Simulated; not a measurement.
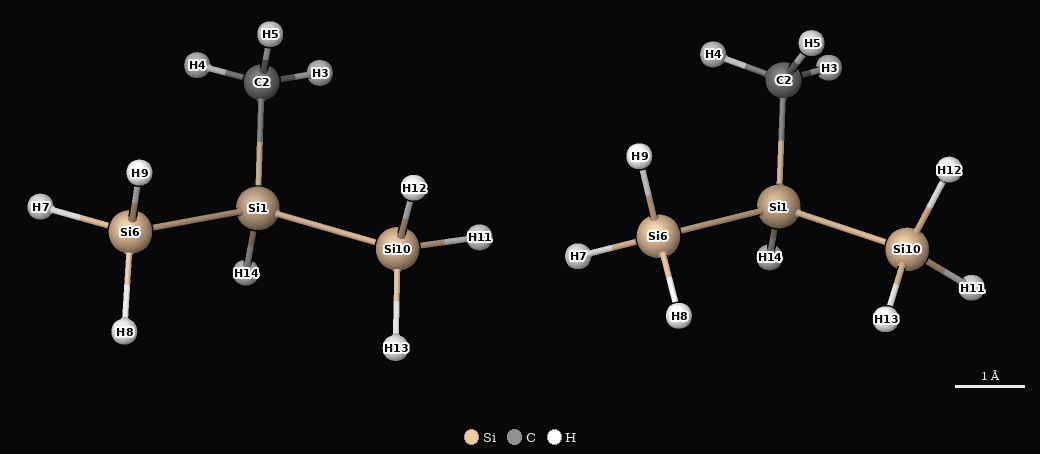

Two geometries of CH₁₀Si₃, drawn at one scale. One is the start of a relaxation, the other its converged end. A ball-and-stick model, seen at a tilt.

These are results of RKS PBE/6-31G, not measurements. Settings: no spin polarisation; force threshold 0.02 eV/Å; at most 40 steps.

Q: Which of the two is the end point?

A: The left one is the relaxed one. The run prepares the start of a later molecular dynamics calculation, from a guessed geometry. The largest move after the best rigid fit is that of H11, 0.84 Å. By element the largest moves are H 0.84 Å, C 0.27 Å, Si 0.21 Å. Near-neighbour distances that change, for instance: Si1–Si10 2.218 → 2.376 Å, Si1–C2 1.870 → 1.936 Å, Si10–H11 1.460 → 1.518 Å, C2–H3 1.110 → 1.102 Å. Among other motions, groups turn about Si1–Si10 by about 35°, Si1–Si6 by about 30°. The energy falls by 15.3 kcal/mol in 13 geometry steps. The largest force component goes from 1.1 to 0.011 eV/Å. The forces were under the threshold at step 7 (counted from 0), but the run went on from there. Cost: 47 s on 1 thread of Intel(R) Xeon(R) Platinum 8488C (Sapphire Rapids), with other jobs on the host, peak memory 0.14 GiB.

Limits of the set-up: the basis has no polarisation functions, which atoms past neon need.
